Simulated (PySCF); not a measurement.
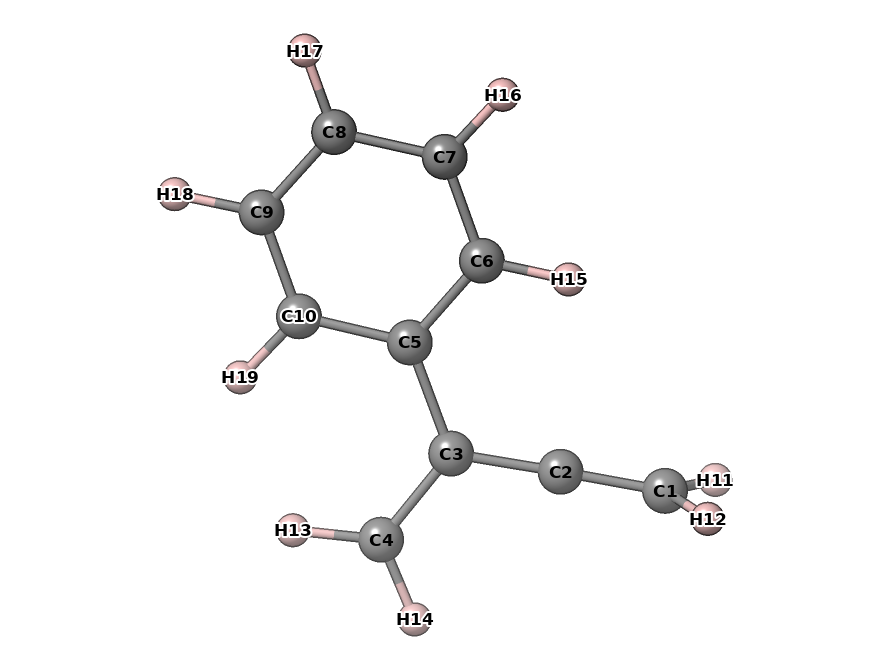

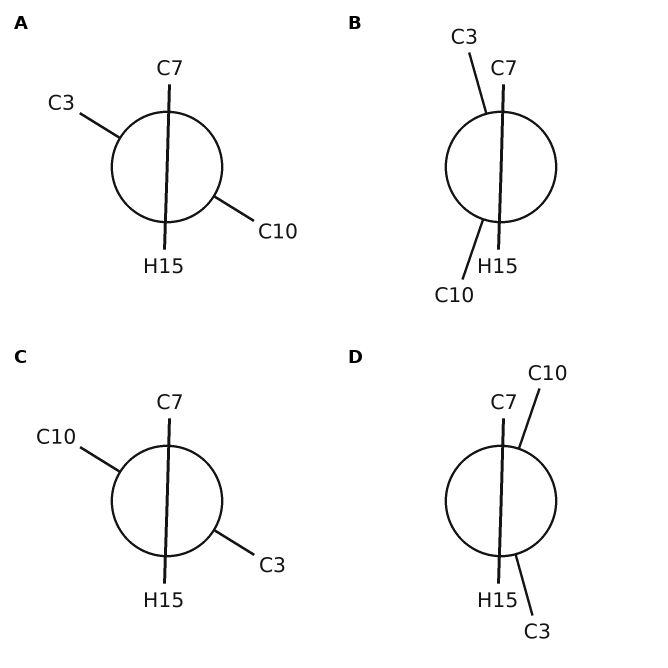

Depth is shown by fading: the farther an atom, the more it takes the colour of the background. Bonds that would overlap in a projection are set slightly apart. Charge 0, doublet. Computed geometry: PBE0-D3(BJ)/def2-SVP optimisation. No frequency run is at hand to confirm it as a minimum.

Question: Which Newman projection shows the view along C6–C5, with C6 in front?

Answer: D. The torsion angle C7–C6–C5–C3 is 180°, antiperiplanar (anti).

Timing: the PBE0-D3(BJ)/def2-SVP geometry optimisation behind this (19 atoms in its input) needed 3.7 min of wall time on one thread (processor not recorded).
